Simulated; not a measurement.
## BSiH6Cl: molecular dynamics (part 1 of 3)

- system: BSiH6Cl
- method: RKS LDA/def2-SVP

It belongs to a series of runs on one base structure; here: dynamics from the highest image of the converged band. Figures and captions count atoms from 1; the log counts them from 0 in places.

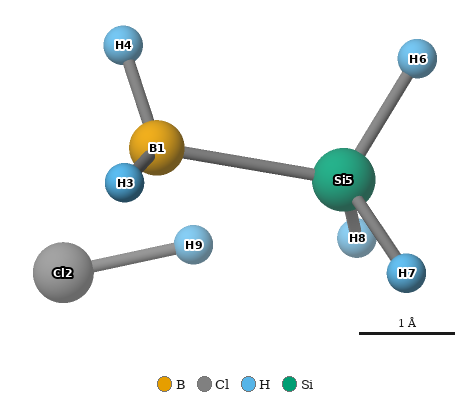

**Figure 1.** The input geometry (ball-and-stick view, seen at a tilt; atoms are numbered from 1 in the order of the input).

**Input**
```yaml
crystal:
  periodic: [false, false, false]
  atoms:
    - { symbol: B, position_ang: [-0.049778, -0.322345, 0.140147] }
    - { symbol: Cl, position_ang: [-0.096094, 0.61945, 2.025046] }
    - { symbol: H, position_ang: [0.9118, 0.177911, -0.413051] }
    - { symbol: H, position_ang: [-1.170557, -0.109176, -0.284985] }
    - { symbol: Si, position_ang: [0.233912, -2.298264, 0.581166] }
    - { symbol: H, position_ang: [-0.631617, -3.187447, -0.271192] }
    - { symbol: H, position_ang: [1.664707, -2.765486, 0.561743] }
    - { symbol: H, position_ang: [-0.22684, -2.547108, 2.021598] }
    - { symbol: H, position_ang: [-0.141331, -0.775833, 1.81123] }
basis:
  gaussian: { orbitals: def2-SVP }
hamiltonian:
  xc: lda
md:
  timestep: 0.5
  n_steps: 200
  ensemble: nve
  temperature: 300.0
  initial_velocities: maxwell_boltzmann
  seed: 9299
```

Hardware: 1 thread of Intel Xeon (Sapphire Rapids), 32 GiB of memory available, shared host.

Launch command:
```bash
dft run input.yaml --threads 1 --pin off --max-ram 2048MiB --backend cpu --events-out ev --progress --plain --runs-dir out
```

**What the program printed**
```
Engine: dft, x86_64-unknown-linux-gnu
Functional definition: SPW92
  exchange = slater_x
  correlation = pw_c
893 factors; their error is unknown
mean field evaluation 1: about -21079.8580 eV, gradient 3.5e1 eV
mean field evaluation 2: about -21073.1012 eV, gradient 5.5e1 eV
mean field evaluation 4: about -21084.2564 eV, gradient 2.8e0 eV
mean field evaluation 8: about -21084.2839 eV, gradient 3.4e-2 eV
mean field evaluation 16: about -21084.2307 eV, gradient 2.1e-5 eV
mean field -21084.23067586 eV, -774.8311859331 hartree, gradient 2.1e-5 eV, S^2 0.000000; 0 other end points of the search recorded, 0 dependent functions left out
the calculation of the forces begins
reference -21084.23070719 eV, -774.8311870843 hartree; 21, 21 occupied and 59, 59 virtual orbitals, 893 factors
md step     0: t =     0.00 fs  T =   300.0 K  F+E_penalty+E_count = -21084.23067586 eV  E_kin = 0.271446 eV  conserved = -21083.95922987 eV  (25 SCF iters)
these checks for a lower state are left out or cut short: starts, cluster_reference, orbital_swaps, neighbouring_geometries, increment
893 factors; their error is unknown
mean field -21084.22714749 eV, -774.8310562676 hartree, gradient 1.5e-5 eV, S^2 0.000000; 0 other end points of the search recorded, 0 dependent functions left out
the calculation of the forces begins
reference -21084.22717881 eV, -774.8310574190 hartree; 21, 21 occupied and 59, 59 virtual orbitals, 893 factors
md step     1: t =     0.50 fs  T =   296.2 K  F+E_penalty+E_count = -21084.22714749 eV  E_kin = 0.267964 eV  conserved = -21083.95918382 eV  (28 SCF iters)
[... from here on the SCF iterations and repeated set-up lines of each step are left out, up to the last step ...]
md step     2: t =     1.00 fs  T =   285.1 K  F+E_penalty+E_count = -21084.21703975 eV  E_kin = 0.257959 eV  conserved = -21083.95908117 eV  (27 SCF iters)
md step     3: t =     1.50 fs  T =   268.5 K  F+E_penalty+E_count = -21084.20192106 eV  E_kin = 0.242979 eV  conserved = -21083.95894191 eV  (27 SCF iters)
md step     4: t =     2.00 fs  T =   248.8 K  F+E_penalty+E_count = -21084.18394598 eV  E_kin = 0.225154 eV  conserved = -21083.95879160 eV  (27 SCF iters)
md step     5: t =     2.50 fs  T =   228.5 K  F+E_penalty+E_count = -21084.16545332 eV  E_kin = 0.206796 eV  conserved = -21083.95865748 eV  (27 SCF iters)
md step     6: t =     3.00 fs  T =   210.0 K  F+E_penalty+E_count = -21084.14854422 eV  E_kin = 0.189983 eV  conserved = -21083.95856147 eV  (27 SCF iters)
md step     7: t =     3.50 fs  T =   194.8 K  F+E_penalty+E_count = -21084.13473445 eV  E_kin = 0.176218 eV  conserved = -21083.95851623 eV  (27 SCF iters)
md step     8: t =     4.00 fs  T =   183.7 K  F+E_penalty+E_count = -21084.12475254 eV  E_kin = 0.166230 eV  conserved = -21083.95852237 eV  (27 SCF iters)
md step     9: t =     4.50 fs  T =   176.8 K  F+E_penalty+E_count = -21084.11851960 eV  E_kin = 0.159949 eV  conserved = -21083.95857106 eV  (27 SCF iters)
md step    10: t =     5.00 fs  T =   173.1 K  F+E_penalty+E_count = -21084.11528609 eV  E_kin = 0.156640 eV  conserved = -21083.95864631 eV  (27 SCF iters)
md step    11: t =     5.50 fs  T =   171.5 K  F+E_penalty+E_count = -21084.11387142 eV  E_kin = 0.155139 eV  conserved = -21083.95873223 eV  (27 SCF iters)
md step    12: t =     6.00 fs  T =   170.3 K  F+E_penalty+E_count = -21084.11292417 eV  E_kin = 0.154110 eV  conserved = -21083.95881403 eV  (27 SCF iters)
md step    13: t =     6.50 fs  T =   168.3 K  F+E_penalty+E_count = -21084.11115520 eV  E_kin = 0.152274 eV  conserved = -21083.95888150 eV  (27 SCF iters)
md step    14: t =     7.00 fs  T =   164.2 K  F+E_penalty+E_count = -21084.10750923 eV  E_kin = 0.148582 eV  conserved = -21083.95892738 eV  (27 SCF iters)
md step    15: t =     7.50 fs  T =   157.3 K  F+E_penalty+E_count = -21084.10128204 eV  E_kin = 0.142334 eV  conserved = -21083.95894796 eV  (27 SCF iters)
md step    16: t =     8.00 fs  T =   147.3 K  F+E_penalty+E_count = -21084.09219055 eV  E_kin = 0.133251 eV  conserved = -21083.95893910 eV  (27 SCF iters)
md step    17: t =     8.50 fs  T =   134.3 K  F+E_penalty+E_count = -21084.08042172 eV  E_kin = 0.121520 eV  conserved = -21083.95890142 eV  (27 SCF iters)
md step    18: t =     9.00 fs  T =   119.1 K  F+E_penalty+E_count = -21084.06663999 eV  E_kin = 0.107805 eV  conserved = -21083.95883514 eV  (26 SCF iters)
md step    19: t =     9.50 fs  T =   103.0 K  F+E_penalty+E_count = -21084.05196054 eV  E_kin = 0.093214 eV  conserved = -21083.95874612 eV  (27 SCF iters)
md step    20: t =    10.00 fs  T =    87.5 K  F+E_penalty+E_count = -21084.03784824 eV  E_kin = 0.079203 eV  conserved = -21083.95864518 eV  (27 SCF iters)
md step    21: t =    10.50 fs  T =    74.5 K  F+E_penalty+E_count = -21084.02593600 eV  E_kin = 0.067387 eV  conserved = -21083.95854938 eV  (27 SCF iters)
md step    22: t =    11.00 fs  T =    65.5 K  F+E_penalty+E_count = -21084.01776368 eV  E_kin = 0.059287 eV  conserved = -21083.95847713 eV  (27 SCF iters)
md step    23: t =    11.50 fs  T =    61.9 K  F+E_penalty+E_count = -21084.01448815 eV  E_kin = 0.056043 eV  conserved = -21083.95844493 eV  (27 SCF iters)
md step    24: t =    12.00 fs  T =    64.3 K  F+E_penalty+E_count = -21084.01663198 eV  E_kin = 0.058171 eV  conserved = -21083.95846135 eV  (27 SCF iters)
md step    25: t =    12.50 fs  T =    72.3 K  F+E_penalty+E_count = -21084.02395433 eV  E_kin = 0.065431 eV  conserved = -21083.95852370 eV  (27 SCF iters)
md step    26: t =    13.00 fs  T =    85.0 K  F+E_penalty+E_count = -21084.03549639 eV  E_kin = 0.076879 eV  conserved = -21083.95861788 eV  (27 SCF iters)
md step    27: t =    13.50 fs  T =   100.7 K  F+E_penalty+E_count = -21084.04980148 eV  E_kin = 0.091079 eV  conserved = -21083.95872227 eV  (27 SCF iters)
md step    28: t =    14.00 fs  T =   117.6 K  F+E_penalty+E_count = -21084.06524782 eV  E_kin = 0.106433 eV  conserved = -21083.95881466 eV  (27 SCF iters)
md step    29: t =    14.50 fs  T =   134.3 K  F+E_penalty+E_count = -21084.08039098 eV  E_kin = 0.121512 eV  conserved = -21083.95887880 eV  (27 SCF iters)
md step    30: t =    15.00 fs  T =   149.5 K  F+E_penalty+E_count = -21084.09421427 eV  E_kin = 0.135306 eV  conserved = -21083.95890832 eV  (27 SCF iters)
md step    31: t =    15.50 fs  T =   162.8 K  F+E_penalty+E_count = -21084.10622864 eV  E_kin = 0.147321 eV  conserved = -21083.95890769 eV  (27 SCF iters)
md step    32: t =    16.00 fs  T =   174.1 K  F+E_penalty+E_count = -21084.11642168 eV  E_kin = 0.157535 eV  conserved = -21083.95888700 eV  (27 SCF iters)
md step    33: t =    16.50 fs  T =   183.8 K  F+E_penalty+E_count = -21084.12511562 eV  E_kin = 0.166261 eV  conserved = -21083.95885473 eV  (27 SCF iters)
md step    34: t =    17.00 fs  T =   192.3 K  F+E_penalty+E_count = -21084.13281868 eV  E_kin = 0.174000 eV  conserved = -21083.95881855 eV  (27 SCF iters)
md step    35: t =    17.50 fs  T =   200.4 K  F+E_penalty+E_count = -21084.14011191 eV  E_kin = 0.181330 eV  conserved = -21083.95878144 eV  (27 SCF iters)
md step    36: t =    18.00 fs  T =   208.7 K  F+E_penalty+E_count = -21084.14759859 eV  E_kin = 0.188854 eV  conserved = -21083.95874478 eV  (27 SCF iters)
md step    37: t =    18.50 fs  T =   217.9 K  F+E_penalty+E_count = -21084.15588580 eV  E_kin = 0.197177 eV  conserved = -21083.95870865 eV  (27 SCF iters)
md step    38: t =    19.00 fs  T =   228.7 K  F+E_penalty+E_count = -21084.16557081 eV  E_kin = 0.206895 eV  conserved = -21083.95867552 eV  (26 SCF iters)
md step    39: t =    19.50 fs  T =   241.5 K  F+E_penalty+E_count = -21084.17720060 eV  E_kin = 0.218551 eV  conserved = -21083.95864947 eV  (27 SCF iters)
md step    40: t =    20.00 fs  T =   257.0 K  F+E_penalty+E_count = -21084.19120508 eV  E_kin = 0.232569 eV  conserved = -21083.95863578 eV  (27 SCF iters)
md step    41: t =    20.50 fs  T =   275.4 K  F+E_penalty+E_count = -21084.20781495 eV  E_kin = 0.249175 eV  conserved = -21083.95863948 eV  (27 SCF iters)
md step    42: t =    21.00 fs  T =   296.5 K  F+E_penalty+E_count = -21084.22698515 eV  E_kin = 0.268322 eV  conserved = -21083.95866361 eV  (27 SCF iters)
md step    43: t =    21.50 fs  T =   320.1 K  F+E_penalty+E_count = -21084.24834583 eV  E_kin = 0.289636 eV  conserved = -21083.95870961 eV  (27 SCF iters)
md step    44: t =    22.00 fs  T =   345.3 K  F+E_penalty+E_count = -21084.27119100 eV  E_kin = 0.312417 eV  conserved = -21083.95877387 eV  (27 SCF iters)
md step    45: t =    22.50 fs  T =   371.0 K  F+E_penalty+E_count = -21084.29452657 eV  E_kin = 0.335676 eV  conserved = -21083.95885048 eV  (27 SCF iters)
md step    46: t =    23.00 fs  T =   395.9 K  F+E_penalty+E_count = -21084.31717362 eV  E_kin = 0.358244 eV  conserved = -21083.95892967 eV  (27 SCF iters)
md step    47: t =    23.50 fs  T =   418.8 K  F+E_penalty+E_count = -21084.33793067 eV  E_kin = 0.378933 eV  conserved = -21083.95899740 eV  (27 SCF iters)
md step    48: t =    24.00 fs  T =   438.5 K  F+E_penalty+E_count = -21084.35578429 eV  E_kin = 0.396744 eV  conserved = -21083.95904002 eV  (27 SCF iters)
md step    49: t =    24.50 fs  T =   454.3 K  F+E_penalty+E_count = -21084.37012857 eV  E_kin = 0.411084 eV  conserved = -21083.95904503 eV  (27 SCF iters)
md step    50: t =    25.00 fs  T =   466.3 K  F+E_penalty+E_count = -21084.38095508 eV  E_kin = 0.421950 eV  conserved = -21083.95900472 eV  (27 SCF iters)
md step    51: t =    25.50 fs  T =   475.3 K  F+E_penalty+E_count = -21084.38895982 eV  E_kin = 0.430039 eV  conserved = -21083.95892119 eV  (27 SCF iters)
md step    52: t =    26.00 fs  T =   482.6 K  F+E_penalty+E_count = -21084.39551276 eV  E_kin = 0.436708 eV  conserved = -21083.95880518 eV  (27 SCF iters)
md step    53: t =    26.50 fs  T =   490.5 K  F+E_penalty+E_count = -21084.40247568 eV  E_kin = 0.443798 eV  conserved = -21083.95867779 eV  (27 SCF iters)
md step    54: t =    27.00 fs  T =   501.0 K  F+E_penalty+E_count = -21084.41187157 eV  E_kin = 0.453306 eV  conserved = -21083.95856576 eV  (27 SCF iters)
md step    55: t =    27.50 fs  T =   516.1 K  F+E_penalty+E_count = -21084.42546561 eV  E_kin = 0.466970 eV  conserved = -21083.95849584 eV  (27 SCF iters)
md step    56: t =    28.00 fs  T =   537.0 K  F+E_penalty+E_count = -21084.44434733 eV  E_kin = 0.485859 eV  conserved = -21083.95848862 eV  (27 SCF iters)
md step    57: t =    28.50 fs  T =   563.7 K  F+E_penalty+E_count = -21084.46861957 eV  E_kin = 0.510068 eV  conserved = -21083.95855115 eV  (27 SCF iters)
md step    58: t =    29.00 fs  T =   595.3 K  F+E_penalty+E_count = -21084.49729274 eV  E_kin = 0.538619 eV  conserved = -21083.95867369 eV  (25 SCF iters)
md step    59: t =    29.50 fs  T =   629.5 K  F+E_penalty+E_count = -21084.52843388 eV  E_kin = 0.569602 eV  conserved = -21083.95883204 eV  (27 SCF iters)
md step    60: t =    30.00 fs  T =   663.7 K  F+E_penalty+E_count = -21084.55954668 eV  E_kin = 0.600555 eV  conserved = -21083.95899186 eV  (27 SCF iters)
md step    61: t =    30.50 fs  T =   695.1 K  F+E_penalty+E_count = -21084.58809861 eV  E_kin = 0.628978 eV  conserved = -21083.95912033 eV  (27 SCF iters)
md step    62: t =    31.00 fs  T =   721.5 K  F+E_penalty+E_count = -21084.61204987 eV  E_kin = 0.652858 eV  conserved = -21083.95919173 eV  (27 SCF iters)
md step    63: t =    31.50 fs  T =   741.7 K  F+E_penalty+E_count = -21084.63026049 eV  E_kin = 0.671068 eV  conserved = -21083.95919272 eV  (27 SCF iters)
md step    64: t =    32.00 fs  T =   755.5 K  F+E_penalty+E_count = -21084.64268898 eV  E_kin = 0.683562 eV  conserved = -21083.95912742 eV  (27 SCF iters)
md step    65: t =    32.50 fs  T =   764.1 K  F+E_penalty+E_count = -21084.65034806 eV  E_kin = 0.691337 eV  conserved = -21083.95901080 eV  (27 SCF iters)
md step    66: t =    33.00 fs  T =   769.4 K  F+E_penalty+E_count = -21084.65506867 eV  E_kin = 0.696202 eV  conserved = -21083.95886630 eV  (27 SCF iters)
md step    67: t =    33.50 fs  T =   774.1 K  F+E_penalty+E_count = -21084.65913570 eV  E_kin = 0.700416 eV  conserved = -21083.95871990 eV  (27 SCF iters)
md step    68: t =    34.00 fs  T =   780.6 K  F+E_penalty+E_count = -21084.66488196 eV  E_kin = 0.706287 eV  conserved = -21083.95859535 eV  (27 SCF iters)
md step    69: t =    34.50 fs  T =   791.1 K  F+E_penalty+E_count = -21084.67431201 eV  E_kin = 0.715801 eV  conserved = -21083.95851096 eV  (27 SCF iters)
md step    70: t =    35.00 fs  T =   807.2 K  F+E_penalty+E_count = -21084.68880702 eV  E_kin = 0.730329 eV  conserved = -21083.95847805 eV  (27 SCF iters)
md step    71: t =    35.50 fs  T =   829.4 K  F+E_penalty+E_count = -21084.70893852 eV  E_kin = 0.750438 eV  conserved = -21083.95850066 eV  (27 SCF iters)
md step    72: t =    36.00 fs  T =   857.4 K  F+E_penalty+E_count = -21084.73440026 eV  E_kin = 0.775825 eV  conserved = -21083.95857574 eV  (27 SCF iters)
md step    73: t =    36.50 fs  T =   890.1 K  F+E_penalty+E_count = -21084.76405592 eV  E_kin = 0.805362 eV  conserved = -21083.95869383 eV  (27 SCF iters)
md step    74: t =    37.00 fs  T =   925.3 K  F+E_penalty+E_count = -21084.79609335 eV  E_kin = 0.837253 eV  conserved = -21083.95883988 eV  (27 SCF iters)
md step    75: t =    37.50 fs  T =   960.7 K  F+E_penalty+E_count = -21084.82827033 eV  E_kin = 0.869277 eV  conserved = -21083.95899286 eV  (26 SCF iters)
md step    76: t =    38.00 fs  T =   993.7 K  F+E_penalty+E_count = -21084.85823915 eV  E_kin = 0.899109 eV  conserved = -21083.95913058 eV  (26 SCF iters)
md step    77: t =    38.50 fs  T =  1021.9 K  F+E_penalty+E_count = -21084.88390881 eV  E_kin = 0.924681 eV  conserved = -21083.95922819 eV  (25 SCF iters)
md step    78: t =    39.00 fs  T =  1043.9 K  F+E_penalty+E_count = -21084.90381484 eV  E_kin = 0.944547 eV  conserved = -21083.95926747 eV  (26 SCF iters)
md step    79: t =    39.50 fs  T =  1059.0 K  F+E_penalty+E_count = -21084.91741366 eV  E_kin = 0.958176 eV  conserved = -21083.95923780 eV  (26 SCF iters)
md step    80: t =    40.00 fs  T =  1067.7 K  F+E_penalty+E_count = -21084.92523896 eV  E_kin = 0.966097 eV  conserved = -21083.95914185 eV  (27 SCF iters)
md step    81: t =    40.50 fs  T =  1071.9 K  F+E_penalty+E_count = -21084.92884679 eV  E_kin = 0.969849 eV  conserved = -21083.95899755 eV  (27 SCF iters)
md step    82: t =    41.00 fs  T =  1073.9 K  F+E_penalty+E_count = -21084.93052358 eV  E_kin = 0.971685 eV  conserved = -21083.95883827 eV  (27 SCF iters)
md step    83: t =    41.50 fs  T =  1076.5 K  F+E_penalty+E_count = -21084.93278513 eV  E_kin = 0.974083 eV  conserved = -21083.95870175 eV  (27 SCF iters)
md step    84: t =    42.00 fs  T =  1082.2 K  F+E_penalty+E_count = -21084.93778863 eV  E_kin = 0.979166 eV  conserved = -21083.95862274 eV  (27 SCF iters)
md step    85: t =    42.50 fs  T =  1092.1 K  F+E_penalty+E_count = -21084.94680249 eV  E_kin = 0.988181 eV  conserved = -21083.95862187 eV  (27 SCF iters)
md step    86: t =    43.00 fs  T =  1106.5 K  F+E_penalty+E_count = -21084.95988913 eV  E_kin = 1.001189 eV  conserved = -21083.95870061 eV  (27 SCF iters)
md step    87: t =    43.50 fs  T =  1124.0 K  F+E_penalty+E_count = -21084.97588540 eV  E_kin = 1.017044 eV  conserved = -21083.95884124 eV  (27 SCF iters)
md step    88: t =    44.00 fs  T =  1142.4 K  F+E_penalty+E_count = -21084.99267597 eV  E_kin = 1.033664 eV  conserved = -21083.95901231 eV  (26 SCF iters)
md step    89: t =    44.50 fs  T =  1158.8 K  F+E_penalty+E_count = -21085.00767271 eV  E_kin = 1.048494 eV  conserved = -21083.95917827 eV  (27 SCF iters)
md step    90: t =    45.00 fs  T =  1170.5 K  F+E_penalty+E_count = -21085.01836429 eV  E_kin = 1.059057 eV  conserved = -21083.95930725 eV  (26 SCF iters)
```

Time and hardware: the LDA/def2-SVP dynamics run behind this (9 atoms in its input) took 2.8 min of wall time on one thread of Intel Xeon Platinum 8488C (Sapphire Rapids). The machine was shared with other jobs. The program was a development build.
